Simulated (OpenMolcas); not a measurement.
Single-point calculation, with input and output: CH4AlO2 (part 1 of 3)

System: CH4AlO2, multiplicity 2, SMILES C[O][Al][OH].
Method: CASSCF/ANO-RCC-VDZP, DKH2 (OpenMolcas 26.06).

The geometry comes from this level: PBE0-D4/def2-TZVP.

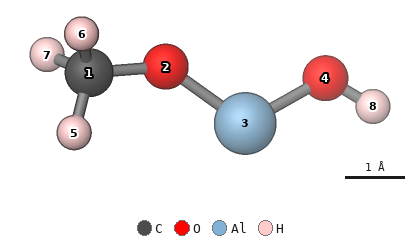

*The structure (ball-and-stick view, seen at a tilt; atoms are numbered from 1 in the order of the input). Sticks mark near contacts.*

Bond lengths as drawn: Al–O 1.68 to 1.70 Å, C–H 1.09 to 1.10 Å, C–O 1.39 Å and H–O 0.96 Å.

Results in brief

| quantity | value |
| --- | --- |
| outcome | converged |
| total energy | −432.546354 hartree |
| CASSCF energy | −432.546354 hartree |
| basis functions | 80 |
| hardware | 1 thread of Arm Neoverse V2, 24 GiB of memory available, shared host |
| wall time | 8.1 s |
| peak memory | 0.41 GiB |

Further notes kept with the run: an active orbital turned away from the chosen space.

Input file
```
>>> EXPORT MOLCAS_PRINT=2
&GATEWAY
COORD = input.xyz
BASIS = ANO-RCC-MB
GROUP = NoSym
&SEWARD
&RASSCF
FILEORB = $CurrDir/step1.RasOrb
ALTER = 2
1 11 19
1 21 24
SPIN = 2
NACTEL = 3 0 0
INACTIVE = 18
RAS2 = 3
ORBLISTING = Nothing
>>> COPY $Project.RunFile RUNFIL1
>>> COPY $Project.RasOrb INPORB
&GATEWAY
COORD = input.xyz
BASIS = ANO-RCC-VDZP
GROUP = NoSym
RICD
&SEWARD
>>> COPY $Project.RunFile RUNFIL2
&EXPBAS
&RASSCF
FILEORB = $Project.ExpOrb
SPIN = 2
NACTEL = 3 0 0
INACTIVE = 18
RAS2 = 3
ORBLISTING = Nothing
ORBAPPEAR = Compact
```

File input.xyz
```
8

C      0.292700     1.365900    -0.669900
O     -0.035800     0.282500     0.144300
Al    -0.062600    -1.399600     0.093000
O     -0.601900    -2.191900     1.497900
H      0.661200     1.058300    -1.655900
H     -0.585400     2.002400    -0.820800
H      1.070000     1.971500    -0.192500
H     -0.646300    -3.146000     1.548200
```

Launched with:
```bash
export MOLCAS_MEM=1860
pymolcas step2.input > step2.log
```

The program's output
```
--- Start Module: gateway ---

                                              &GATEWAY

                       available to each process: 1.9 GB of memory, 1 thread

++    Symmetry information:
      ---------------------

                    Character Table for C1

                             E
                    a        1  x, y, xy, Rz, z, xz, Ry, yz, Rx, I
--

++    Basis set information:
      ----------------------

      Basis set label: C.ANO-RCC...2S1P.

      Electronic valence basis set:
      ------------------
      Associated Effective Charge   6.000000 au
      Associated Actual Charge      6.000000 au
      Nuclear Model: Point charge

      Shell  nPrim  nBasis  Cartesian Spherical Contaminant
         s      14       2        X
         p       9       1        X

      Basis set label: O.ANO-RCC...2S1P.

      Electronic valence basis set:
      ------------------
      Associated Effective Charge   8.000000 au
      Associated Actual Charge      8.000000 au
      Nuclear Model: Point charge

      Shell  nPrim  nBasis  Cartesian Spherical Contaminant
         s      14       2        X
         p       9       1        X

      Basis set label: AL.ANO-RCC...3S2P.

      Electronic valence basis set:
      ------------------
      Associated Effective Charge  13.000000 au
      Associated Actual Charge     13.000000 au
      Nuclear Model: Point charge

      Shell  nPrim  nBasis  Cartesian Spherical Contaminant
         s      17       3        X
         p      12       2        X

      Basis set label: O.ANO-RCC...2S1P.

      Electronic valence basis set:
      ------------------
      Associated Effective Charge   8.000000 au
      Associated Actual Charge      8.000000 au
      Nuclear Model: Point charge

      Shell  nPrim  nBasis  Cartesian Spherical Contaminant
         s      14       2        X
         p       9       1        X

      Basis set label: H.ANO-RCC...1S.

      Electronic valence basis set:
      ------------------
      Associated Effective Charge   1.000000 au
      Associated Actual Charge      1.000000 au
      Nuclear Model: Point charge

      Shell  nPrim  nBasis  Cartesian Spherical Contaminant
         s       8       1        X
--

++    Molecular structure info:
      -------------------------

                    ************************************************
                    **** Cartesian Coordinates / bohr, angstrom ****
                    ************************************************

     Center  Label                x              y              z                     x              y              z
        1      C1               0.553123       2.581177      -1.265928              0.292700       1.365900      -0.669900
        2      O2              -0.067652       0.533848       0.272687             -0.035800       0.282500       0.144300
        3      AL3             -0.118297      -2.644861       0.175745             -0.062600      -1.399600       0.093000
        4      O4              -1.137426      -4.142091       2.830621             -0.601900      -2.191900       1.497900
        5      H5               1.249487       1.999897      -3.129197              0.661200       1.058300      -1.655900
        6      H6              -1.106246       3.783988      -1.551087             -0.585400       2.002400      -0.820800
        7      H7               2.022007       3.725595      -0.363772              1.070000       1.971500      -0.192500
        8      H8              -1.221330      -5.945078       2.925674             -0.646300      -3.146000       1.548200

                    ***************************************
                    *    InterNuclear Distances / bohr    *
                    ***************************************

               1 C1            2 O2            3 AL3           4 O4            5 H5            6 H6
    1 C1       0.000000
    2 O2       2.635195        0.000000
    3 AL3      5.462663        3.180589        0.000000
    4 O4       8.052452        5.436160        3.213828        0.000000
    5 H5       2.072338        3.931536        5.862359        8.884864        0.000000
    6 H6       2.069196        3.868881        6.729642        9.056658        3.350058        0.000000
    7 H7       2.069105        3.867688        6.742009        9.060168        3.349985        3.346504
    8 H8       9.665156        7.095477        4.435113        1.807440       10.290240       10.710246

               7 H7            8 H8
    7 H7       0.000000
    8 H8      10.717351        0.000000

                    *******************************************
                    *    InterNuclear Distances / angstrom    *
                    *******************************************

               1 C1            2 O2            3 AL3           4 O4            5 H5            6 H6
    1 C1       0.000000
    2 O2       1.394485        0.000000
    3 AL3      2.890717        1.683095        0.000000
    4 O4       4.261174        2.876692        1.700685        0.000000
    5 H5       1.096634        2.080479        3.102227        4.701667        0.000000
    6 H6       1.094972        2.047324        3.561173        4.792577        1.772774        0.000000
    7 H7       1.094923        2.046692        3.567718        4.794434        1.772736        1.770894
    8 H8       5.114580        3.754765        2.346961        0.956456        5.445361        5.667618

               7 H7            8 H8
    7 H7       0.000000
    8 H8       5.671378        0.000000

                    **************************************
                    *    Valence Bond Angles / degree    *
                    **************************************
                          Atom centers                 Phi
                      2 O2       1 C1       5 H5       112.72
                      2 O2       1 C1       6 H6       110.07
                      2 O2       1 C1       7 H7       110.02
                      5 H5       1 C1       6 H6       107.98
                      5 H5       1 C1       7 H7       107.98
                      6 H6       1 C1       7 H7       107.93
--

            Nuclear Potential Energy            149.18141852 au

--- Stop Module: gateway /rc=_RC_ALL_IS_WELL_ ---

--- Start Module: seward ---

                                              &SEWARD

                       available to each process: 1.9 GB of memory, 1 thread

               SEWARD will generate:
                  Multipole Moment integrals up to order  2
                  Kinetic Energy integrals
                  Nuclear Attraction integrals (point charge)
                  One-Electron Hamiltonian integrals
                  Velocity integrals
                  Relativistic Douglas-Kroll-Hess integrals:
                    - Parametrization         : EXP
                    - DKH order of Hamiltonian: 2
                    - DKH order of Properties : 0
                         - multipole moment operators
                         - electric potential operators
                         - contact operators
                  Orbital angular momentum around ( -0.1984  -1.2601   0.4940 )
                  Velocity quadrupole around ( -0.1984  -1.2601   0.4940 )
                  Atomic mean-field integrals
                  Two-Electron Repulsion integrals

                   Integrals are discarded if absolute value <: 1.00E-14
                   Integral cutoff threshold is set to       <: 1.00E-16

            Nuclear Potential Energy            149.18141852 au

      Basis set specifications :
      Symmetry species         a
      Basis functions           28

--- Stop Module: seward /rc=_RC_ALL_IS_WELL_ ---
--- Module seward spent 1 second ---

--- Start Module: rasscf ---

                                              &RASSCF

                       available to each process: 1.9 GB of memory, 1 thread

      Header of the ONEINT file:
      --------------------------

      OrdInt status: non-squared

      Cartesian coordinates in angstrom:
      -----------------------------------------------------
      No.  Label        X            Y            Z
      -----------------------------------------------------
       1   C1         0.29270000   1.36590000  -0.66990000
       2   O2        -0.03580000   0.28250000   0.14430000
       3   AL3       -0.06260000  -1.39960000   0.09300000
       4   O4        -0.60190000  -2.19190000   1.49790000
       5   H5         0.66120000   1.05830000  -1.65590000
       6   H6        -0.58540000   2.00240000  -0.82080000
       7   H7         1.07000000   1.97150000  -0.19250000
       8   H8        -0.64630000  -3.14600000   1.54820000
      -----------------------------------------------------
      Nuclear repulsion energy =  149.18141852

++    Wave function specifications:
      -----------------------------

      Number of closed shell electrons          36
      Number of electrons in active shells       3
      Max number of holes in RAS1 space          0
      Max nr of electrons in RAS3 space          0
      Number of inactive orbitals               18
      Number of active orbitals                  3
      Number of secondary orbitals               7
      Spin quantum number                      0.5
      State symmetry                             1
--

++    Orbital specifications:
      -----------------------

      Symmetry species                           1
                                                 a
      Frozen orbitals                            0
      Inactive orbitals                         18
      Active orbitals                            3
      RAS1 orbitals                              0
      RAS2 orbitals                              3
      RAS3 orbitals                              0
      Secondary orbitals                         7
      Deleted orbitals                           0
      Number of basis functions                 28
--

++    CI expansion specifications:
      ----------------------------

      Number of CSFs                             8
      Number of determinants                     9
      Number of root(s) required                 1
      Root chosen for geometry opt.              1
      CI root used                               1

      highest root included in the CI            1
      max. size of the explicit Hamiltonian      8
--

++    Optimization specifications:
      ----------------------------

      RASSCF algorithm: Conventional
      Maximum number of macro iterations       200
      Maximum number of SX iterations          100
      Threshold for RASSCF energy            1.000E-08
      Threshold for max MO rotation          1.000E-01
      Threshold for max BLB element          1.000E-04
      Level shift parameter                  5.000E-01
      Make Quasi-Newton update
--

      The MO-coefficients are taken from the file:
      step1.RasOrb
      Title: RASSCF canonical orbitals for CASPT2

      Total molecular charge    0.00

      Molecular orbitals exchanged:
        In symmetry  1 :  11  19
        In symmetry  1 :  21  24

      ************************************************************************************************************************
      *                                            Wave function control section                                             *
      ************************************************************************************************************************

                                         RASSCF iterations: Energy and convergence statistics
                                         ----------------------------------------------------

          iter iter root      energy       change     param      element    value   shift minimum  type update hh:mm:ss
 Nr of preliminary CI iterations:   1
        1   1    5    1  -432.24501481    0.00E+00   2.54E-01*   9  21 1 -1.22E-03*  0.25   0.00    SX    NO    0:00:00
        2   1    6    1  -432.24707542   -2.06E-03*  1.75E-01*  21  27 1  1.99E-03*  0.25   0.00    SX    NO    0:00:00
        3   1    6    1  -432.24836403   -1.29E-03*  1.14E-01*  21  27 1  1.76E-03*  0.25   0.00    SX    NO    0:00:00
        4   1    6    1  -432.24952175   -1.16E-03*  9.03E-02   19  25 1 -1.89E-03*  0.25   0.00    SX    NO    0:00:00
        5   1    6    1  -432.25069029   -1.17E-03*  8.96E-02   19  25 1 -2.12E-03*  0.25   2.50    LS   YES    0:00:00
        6   1    6    1  -432.25190445   -1.21E-03*  2.39E-01*  21  25 1  2.64E-03*  0.25   2.50    QN   YES    0:00:00
        7   1    7    1  -432.25424590   -2.34E-03*  2.88E-02   12  21 1 -2.91E-03*  0.25   1.08    QN   YES    0:00:00
        8   1    7    1  -432.25450239   -2.56E-04*  9.39E-02   21  25 1  2.66E-03*  0.25   2.50    QN   YES    0:00:00
        9   1    7    1  -432.25548378   -9.81E-04*  9.24E-02   19  27 1 -5.41E-03*  0.25   1.83    QN   YES    0:00:00
       10   1    7    1  -432.25636367   -8.80E-04*  7.13E-02   19  27 1 -1.07E-02*  0.25   1.70    QN   YES    0:00:00
       11   1    7    1  -432.25718296   -8.19E-04* -5.35E-02   19  27 1 -1.27E-02*  0.25   1.63    QN   YES    0:00:00
       12   1    7    1  -432.25773321   -5.50E-04*  1.94E-02   19  27 1 -8.04E-03*  0.25   1.50    QN   YES    0:00:00
       13   1    6    1  -432.25789188   -1.59E-04*  6.82E-03   19  27 1 -1.49E-03*  0.25   1.16    QN   YES    0:00:00
       14   1    6    1  -432.25789789   -6.01E-06* -2.07E-03   18  27 1  4.00E-04*  0.25   1.03    QN   YES    0:00:00
       15   1    5    1  -432.25789823   -3.44E-07*  7.41E-04   18  27 1  1.57E-04*  0.25   0.84    QN   YES    0:00:00
       16   1    5    1  -432.25789833   -9.71E-08* -2.17E-04   18  27 1  6.02E-05   0.25   1.31    QN   YES    0:00:00
       17   1    4    1  -432.25789834   -1.33E-08* -5.11E-05   18  25 1 -1.78E-05   0.25   1.17    QN   YES    0:00:00
       18   1    4    1  -432.25789834   -1.50E-09   3.38E-05   18  25 1 -5.95E-06   0.25   1.42    QN   YES    0:00:00
      Convergence after 18 iterations
       19   1    4    1  -432.25789834   -2.91E-10   3.38E-05   18  27 1 -2.47E-06   0.25   1.42    QN   YES    0:00:00

      ************************************************************************************************************************
                                                      Wave function printout:
                       occupation of active orbitals, and spin coupling of open shells (u,d: Spin up or down)
      ************************************************************************************************************************

      Note: transformation to natural orbitals
      has been made, which may change the order of the CSFs.

      printout of CI-coefficients larger than  0.05 for root  1
      energy=    -432.257898
      conf/sym  111     Coeff  Weight
             1  2u0   0.99536 0.99074
             8  0u2   0.09603 0.00922

      Natural orbitals and occupation numbers for root  1
      sym 1:   1.981480   1.000025   0.018495

      ************************************************************************************************************************
      *                                                    Final results                                                     *
      ************************************************************************************************************************

++    Final optimization conditions:
      ------------------------------

      Average CI energy                            -432.25789834
      RASSCF energy for state  1                   -432.25789834
      Super-CI energy                                -0.00000000
      RASSCF energy change                           -0.00000000
      Max change in MO coefficients               6.302E-05
      Max non-diagonal density matrix element     3.384E-05
      Maximum BLB matrix element                 -2.469E-06
      (orbital pair  18,  27 in symmetry   1)
      Norm of electronic gradient            4.862E-06
--

      Final state energy(ies):
      ------------------------

::    RASSCF root number  1 Total energy:   -432.25789834
      Von Neumann Entropy (Root   1) =  0.57578

      Mulliken population analysis for root number:  1
      -----------------------------------------------

++    Molecular charges:
      ------------------

      Mulliken charges per centre
      ---------------------------

                C1      O2      AL3     O4      H5      H6      H7      H8
      Total    6.2929  8.7432 11.8118  8.8898  0.8707  0.8467  0.8464  0.6986

      N-E     -0.2929 -0.7432  1.1882 -0.8898  0.1293  0.1533  0.1536  0.3014

      Total electronic charge=   39.000000

      Total            charge=   -0.000000
--

      Expectation values of various properties for root number:  1
      -----------------------------------------------------------

++    Molecular properties:
      ---------------------
```
